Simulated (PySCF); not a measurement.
## NMR shielding calculation, with input and output: CH9AsGeSi

- system: CH9AsGeSi, SMILES C[As]([SiH3])[GeH3]
- method: GIAO PBE0/pcSseg-1 NMR shielding, non-relativistic, gas phase (PySCF 2.14.0)

The geometry comes from this level: GFN2-xTB, coordinate held. Figures and captions count atoms from 1; the log counts them from 0 in places.

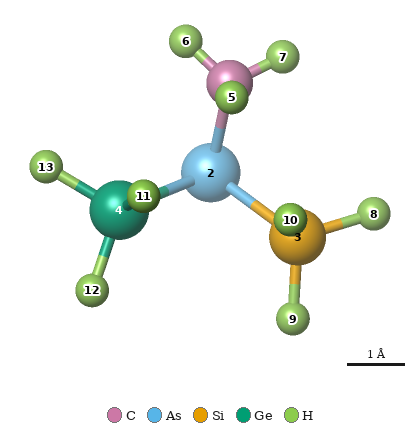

The structure (ball-and-stick view, seen on its broad side; atoms are numbered from 1 in the order of the input). Sticks mark near contacts.

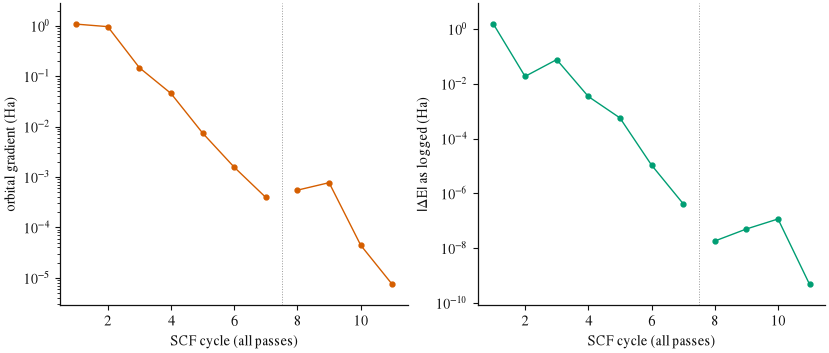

Convergence of the self-consistent field: orbital gradient and size of the energy change against the SCF cycle. The dotted line marks the change from a coarse to the final integration grid. The first 7 cycles use a coarse grid, the final grid takes over at cycle 8, and the field converges after 11 cycles in all.

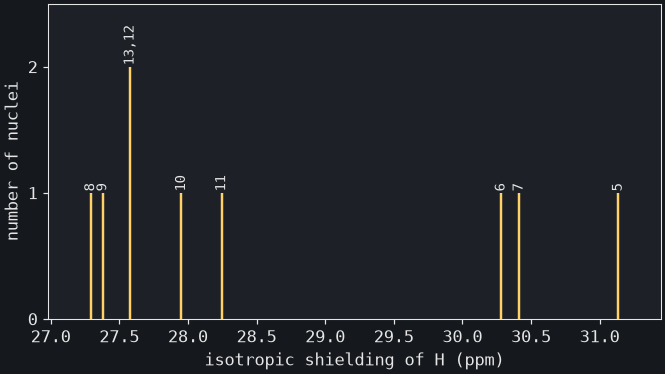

Isotropic shieldings of the hydrogen nuclei in this fixed geometry, labelled by atom number; shielding grows to the right, so chemical shift grows to the left. The least shielded is H8 (27.3 ppm), the most shielded H5 (31.1 ppm).

The input that produced these results follows, with the program's output.

## The input
```
{"job": {"kind": "nmr", "xc": "PBE0", "basis": "pcSseg-1", "every": 1, "pop": false}, "charge": 0, "multiplicity": 1}
C     -0.596720     1.547095     0.404920
As    -0.048224     0.807025    -1.379376
Si     1.814180    -0.119133    -0.269079
Ge    -1.192629    -1.215399    -0.716136
H     -0.476620     0.827612     1.209810
H     -1.642053     1.861330     0.380166
H     -0.001341     2.430485     0.643057
H      2.799423     0.948730    -0.033213
H      2.473745    -1.177765    -1.041481
H      1.496110    -0.674366     1.053867
H     -0.994317    -1.586406     0.737801
H     -0.898140    -2.501939    -1.457671
H     -2.705659    -1.125604    -0.823165
```

The first line tells a small driver script what to run in PySCF; the rest is the geometry in Å.

Command:
```bash
OMP_NUM_THREADS=1 python <driver script> task.json out
```

## What the program printed
```
coarse grid: 48592 points
cycle   1  E = -4644.6444017211  dE = -1.507e+00  |g| = 1.080e+00  |ddm| = 3.427e+00
cycle   2  E = -4644.6258090102  dE =  1.859e-02  |g| = 9.621e-01  |ddm| = 8.810e-01
cycle   3  E = -4644.7020910856  dE = -7.628e-02  |g| = 1.475e-01  |ddm| = 6.434e-01
cycle   4  E = -4644.7055326484  dE = -3.442e-03  |g| = 4.546e-02  |ddm| = 1.657e-01
cycle   5  E = -4644.7061006427  dE = -5.680e-04  |g| = 7.453e-03  |ddm| = 4.549e-02
cycle   6  E = -4644.7061114262  dE = -1.078e-05  |g| = 1.565e-03  |ddm| = 7.279e-03
cycle   7  E = -4644.7061118456  dE = -4.194e-07  |g| = 3.931e-04  |ddm| = 1.991e-03
final grid: 97600 points
cycle   8  E = -4644.7061282205  dE = -1.821e-08  |g| = 5.492e-04  |ddm| = 1.906e-03
cycle   9  E = -4644.7061281704  dE =  5.007e-08  |g| = 7.723e-04  |ddm| = 1.582e-03
cycle  10  E = -4644.7061282865  dE = -1.160e-07  |g| = 4.442e-05  |ddm| = 8.635e-04
cycle  11  E = -4644.7061282870  dE = -4.720e-10  |g| = 7.384e-06  |ddm| = 5.453e-05
converged SCF energy = -4644.7061282870

GIAO shielding tensors (ppm)
atom      isotropic    diamagn.    paramagn.     s11        s22        s33       span
  0 C      175.792     249.196     -73.404    158.557    177.061    191.757     33.200
  1 As    2026.711    2878.501    -851.790   1814.108   1933.972   2332.052    517.944
  2 Si     403.732     879.044    -475.313    319.045    407.592    484.558    165.513
  3 Ge    1532.134    2756.386   -1224.253   1330.077   1522.864   1743.460    413.383
  4 H       31.136      31.120       0.016     25.637     29.767     38.004     12.367
  5 H       30.281      29.734       0.548     24.435     26.460     39.950     15.515
  6 H       30.412      29.631       0.782     24.388     26.367     40.482     16.095
  7 H       27.291      28.638      -1.347     22.798     24.491     34.583     11.785
  8 H       27.379      28.634      -1.255     23.484     24.053     34.601     11.118
  9 H       27.952      28.974      -1.021     23.881     26.871     33.104      9.223
 10 H       28.245      29.566      -1.322     21.442     24.100     39.191     17.749
 11 H       27.593      29.110      -1.517     20.820     21.627     40.333     19.513
 12 H       27.562      29.085      -1.523     20.578     21.991     40.117     19.540
```

## Summary

| quantity | value |
| --- | --- |
| outcome | converged |
| total energy | −4644.706128 hartree |
| HOMO | −7.73 eV |
| LUMO | −0.37 eV |
| dipole moment | 0.98 D |
| isotropic shielding, C | 175.8 ppm |
| isotropic shielding, As | 2026.7 ppm |
| isotropic shielding, Si | 403.7 ppm |
| isotropic shielding, Ge | 1532.1 ppm |
| isotropic shielding, H | 27.3 to 31.1 ppm |
| hardware | 1 CPU thread, shared host |
| wall time | 32 s |
| peak memory | 0.86 GiB |

## Notes

Spin–orbit coupling is left out, which matters for the heavy atoms.

Hardware: one thread of Arm Neoverse N1. The machine was shared with other jobs.
